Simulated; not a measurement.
# Bands of BP along high-symmetry lines

A single layer of BP with a hexagonal cell, flat; a = 3.195 Å in the plane. The bands below were calculated with the PBEsol functional (a plane-wave cutoff of 420 eV and 9 × 9 × 1 k-points). Dots are the computed points. Zero is the top of the valence band.

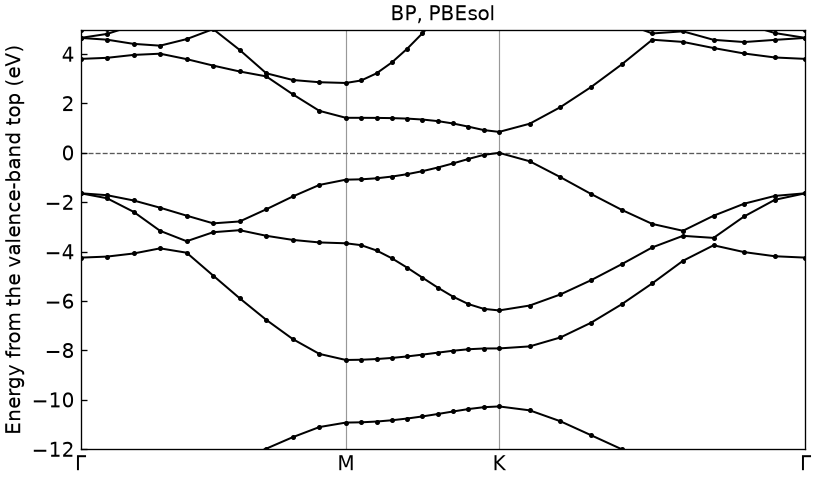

**Where on the path does the valence band peak?** At K.

**Where does the lowest empty state lie?** At K.

**Is the gap on this path direct, and how large is it?** Direct, 0.85 eV.

Gaps from PBEsol tend to fall short of measured ones, often by a third or more.

Cost of the run (SCF and bands, PBEsol, BP, 2 atoms, k-mesh 9×9×1, cutoff 420 eV): 1.3 s of wall time on 4 threads of Intel Xeon Platinum 8488C (Sapphire Rapids), shared host.
